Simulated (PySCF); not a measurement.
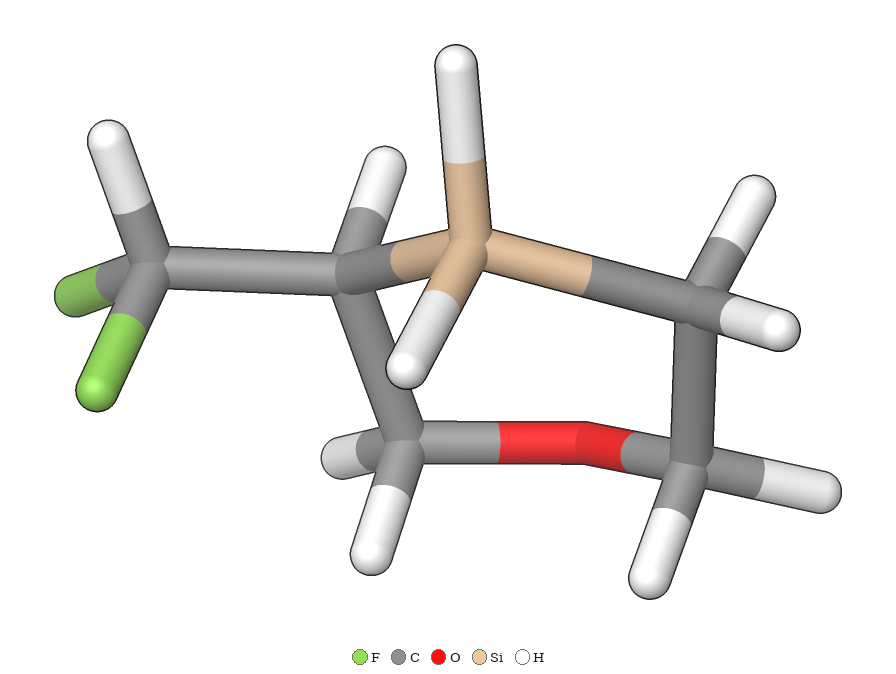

The picture shows a molecular structure as a stick model. Every bond is drawn as one stick, whatever its order.

**What is the molecular formula?**

C5H10F2OSi, 19 atoms: 5 carbon, 10 hydrogen, 2 fluorine, 1 oxygen and 1 silicon.

**Name functional groups in it.**

Among them: ether, C–F bond, Si–H bond.

**Write the SMILES.**

FC(F)[C@@H]1COCC[SiH2]1

**Count the bonded pairs by element.**

8 C–H, 3 C–C, 2 C–F, 2 C–O, 2 C–Si, 2 Si–H.

More results for the same structure follow; atom numbers are the same in all pictures, views and colours differ. Computed geometry: PBE0-D3(BJ)/def2-SVP optimisation. No frequency run is at hand to confirm it as a minimum.

### Symmetry

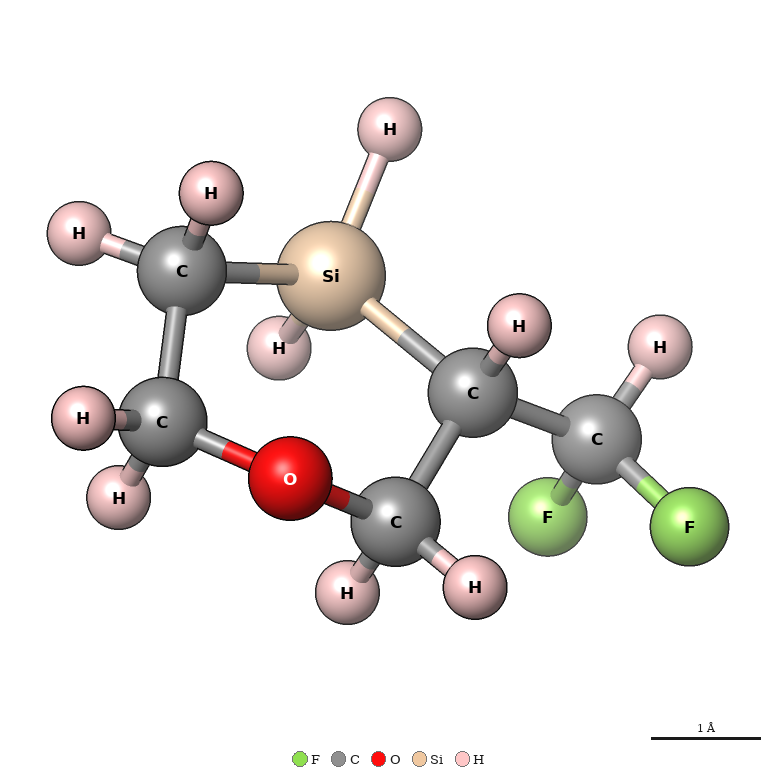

Atoms fade into the background with distance from the viewer. No frequency run is at hand to confirm it as a minimum. Masses are those of the most abundant isotopes; constants are for the rigid equilibrium geometry.

**What kind of rotor is it, and what are its rotational constants in cm⁻¹?**

An asymmetric top (C1): A = 0.0777, B = 0.0317, C = 0.0256 cm⁻¹. Ray's parameter κ is −0.77, nearer the prolate limit.

### Dipole moment

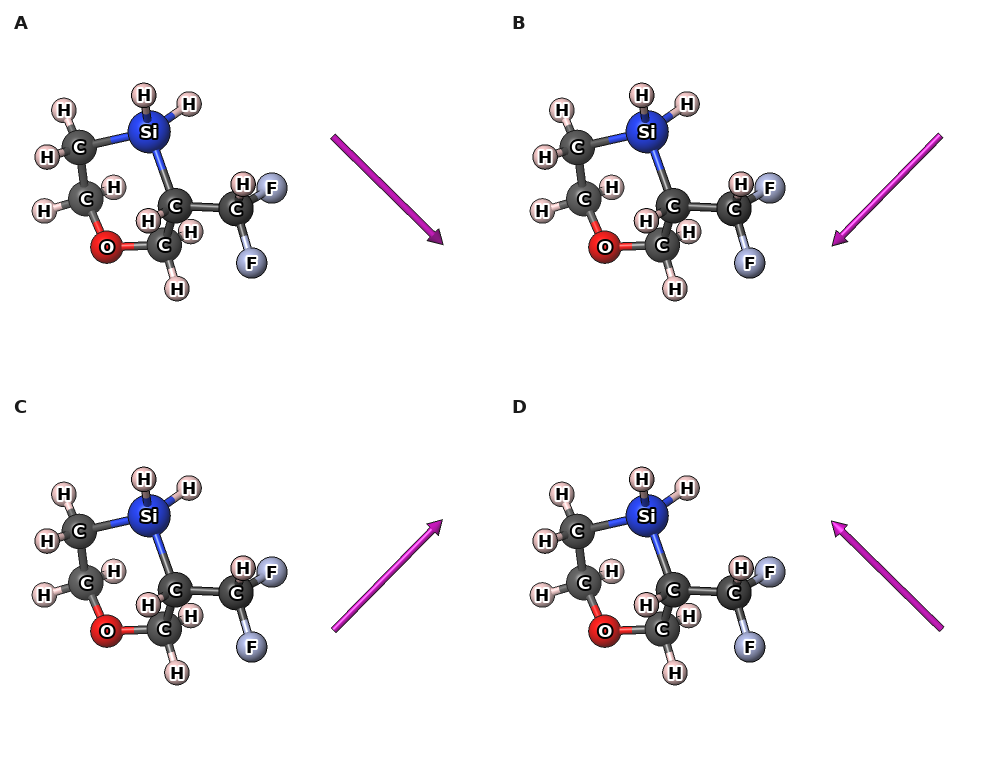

The same molecule four times, each with an arrow. No frequency run is at hand to confirm it as a minimum. Level of theory: PBE0/def2-SVPD, gas phase (PySCF 2.14.0).

**Which arrow points along the dipole moment, from the negative to the positive end?**

D. The dipole moment is 2.44 D.

### Excitation

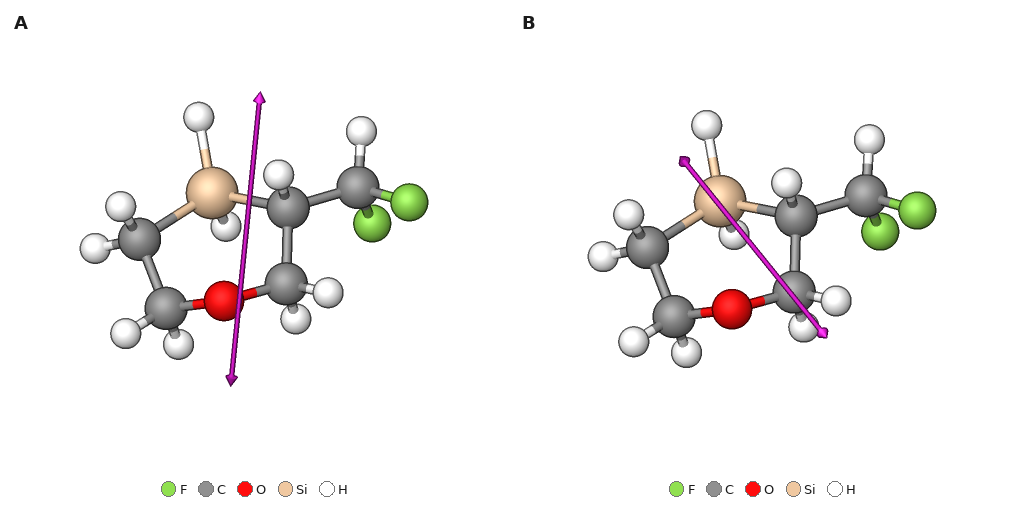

The double arrows show the directions of two transition dipoles from the ground state (lengths mean nothing). No frequency run is at hand to confirm it as a minimum. Level of theory: TDDFT PBE0/def2-SVPD, vertical, gas phase, core orbitals frozen in the response (PySCF 2.14.0).

**One belongs to singlet state 4 and one to singlet state 9. Which is which?**

A: state 4, 7.80 eV (159 nm), oscillator strength 0.019, mainly HOMO → LUMO+3 (weight 0.55).
B: state 9, 8.09 eV (153 nm), oscillator strength 0.024, mainly HOMO−2 → LUMO (weight 0.73).

### Charges

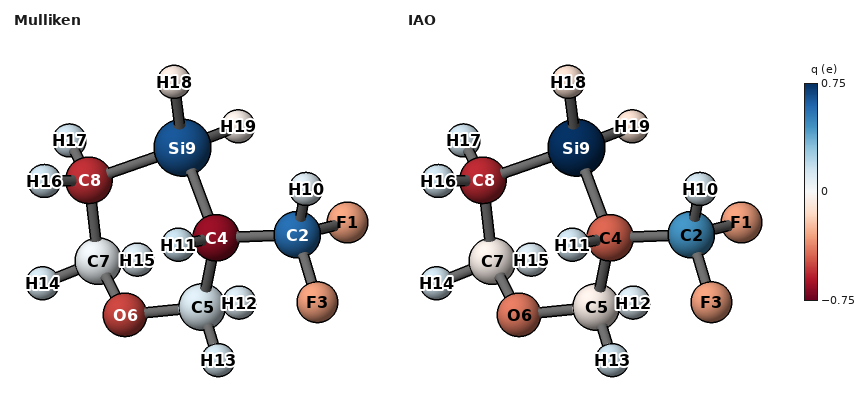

Atomic charges of one calculation by 2 schemes, on one colour scale. No frequency run is at hand to confirm it as a minimum. Computed with PBE0/pcSseg-1 (PySCF 2.14.0).

**On which atom do the schemes disagree most?**

On C4 (from −0.65 to −0.43 e).

List the charges (e), one line for each set of equivalent atoms.

```
atom  Mulliken    IAO
  F1     −0.30  −0.31
  C2      0.57   0.45
  F3     −0.31  −0.31
  C4     −0.65  −0.43
  C5      0.11  −0.05
  O6     −0.50  −0.39
  C7      0.04  −0.04
  C8     −0.55  −0.56
 Si9      0.64   0.74
 H10      0.10   0.14
 H11      0.17   0.16
 H12      0.11   0.12
 H13      0.14   0.16
 H14      0.13   0.15
 H15      0.10   0.11
 H16      0.15   0.15
 H17      0.15   0.15
 H18     −0.07  −0.12
 H19     −0.04  −0.12
```

### Core levels

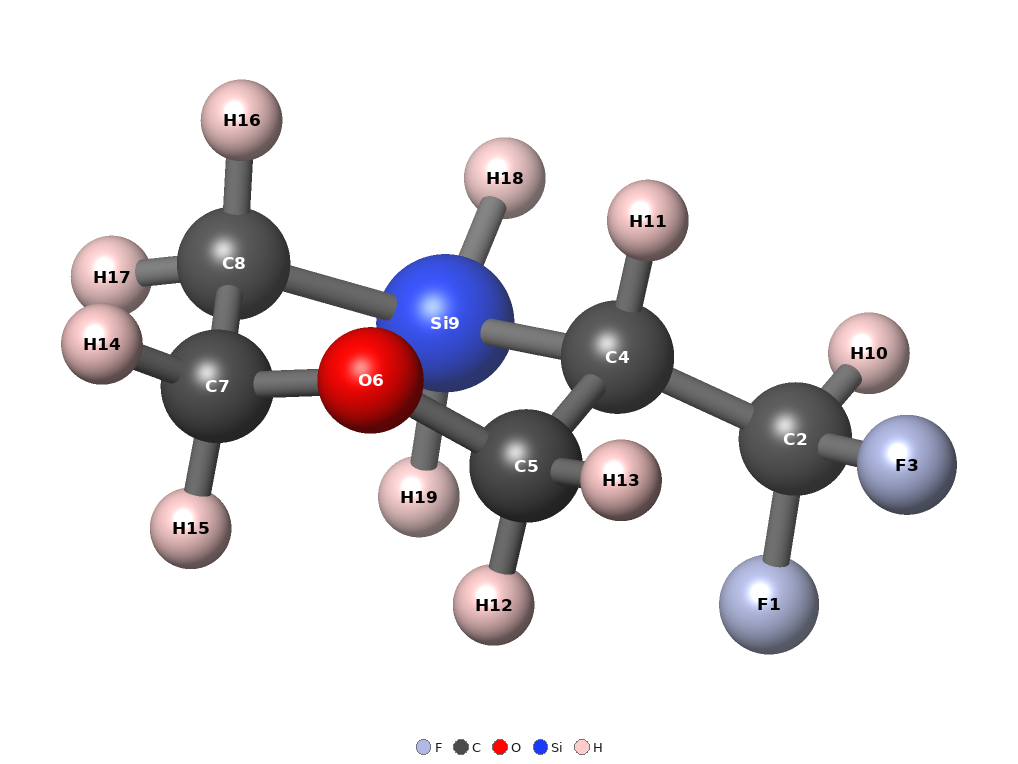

No frequency run is at hand to confirm it as a minimum. Properties computed with delta-SCF UKS SCAN, pcX-2 on the ionised atom, pcseg-1 elsewhere, spin-free X2C (PySCF 2.14.0).

Give the core-electron binding energies (to vacuum; p and d levels without spin–orbit splitting) of F1 1s, C2 1s, F3 1s, C4 1s, C5 1s, O6 1s, C7 1s, C8 1s, Si9 1s, Si9 2p.

```csv
atom,level,binding energy (eV)
F1,1s,693.0
C2,1s,295.5
F3,1s,692.9
C4,1s,290.6
C5,1s,292.2
O6,1s,538.4
C7,1s,292.2
C8,1s,290.4
Si9,1s,1846.4
Si9,2p,106.8
```

Mulliken values depend strongly on the basis set and can even reverse the polarity of a bond.

Run times: 4 timed runs behind this (inputs of 19 atoms) took 95 s to 20 min of wall time each, on one thread of Intel Xeon at 2.5 GHz. Of these: PBE0/pcSseg-1 NMR shielding, 95 s; PBE0-D3(BJ)/def2-SVP geometry optimisation, 7.5 min; TDDFT PBE0/def2-SVPD, 20 min. This isn't a like-for-like benchmark. The hosts were shared, so the times are rough.
